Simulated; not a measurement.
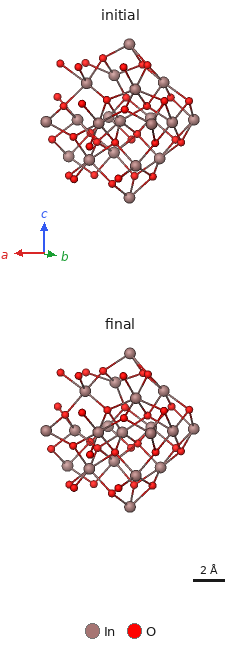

The structure of a defect cell of composition In32O47 (cell charge +2) before (top) and after (bottom) a relaxation, at one scale.

A ball-and-stick model of the atoms within 5.8 Å of the atom that moves most (axes of the cell of the calculation (origin shifted)), seen from a free direction.

The calculation used DFT, PBEsol, PAW, plane waves. (plane-wave cutoff 420 eV; k-point mesh 1 × 1 × 1; mesh shifted by (0.25, 0.25, 0.25); no spin polarisation; atoms relaxed in a fixed cell; force threshold 0.03 eV/Å; at most 80 steps)

### Summarise the run.

After 4 geometry steps the energy has fallen by 2.519 eV per cell of the calculation. The largest force component goes from 2.1 to 0.005 eV/Å. The largest move is that of an In atom, 0.26 Å along [−1 2 −2]. By element the largest moves are In 0.26 Å, O 0.25 Å. The lattice vectors keep their values. Among the contacts that change: In–O 2.093 → 2.243 Å, In–O 2.183 → 2.057 Å, In–O 2.202 → 2.086 Å, In–O 2.116 → 2.232 Å. Among the angles between lasting bonds that change: In–O–In 98.8° → 118.5°, In–O–In 102.1° → 119.8°, O–In–O 177.6° → 165.3°.

Limits of the set-up: the cell is charged, on a uniform background, and energies carry no finite-size correction.

Run time: the PBEsol relaxation behind this (79 atoms in its input) took 7.3 s on one NVIDIA GB300 GPU, with 8 threads of Arm Neoverse V2. The command was `dft run in.yaml --threads 8 --pin off --max-ram 118750MiB --runs-dir r --events-out ev --progress --plain --backend cuda --devices 0,`. The host was shared, so the time is rough. The program was a development build.
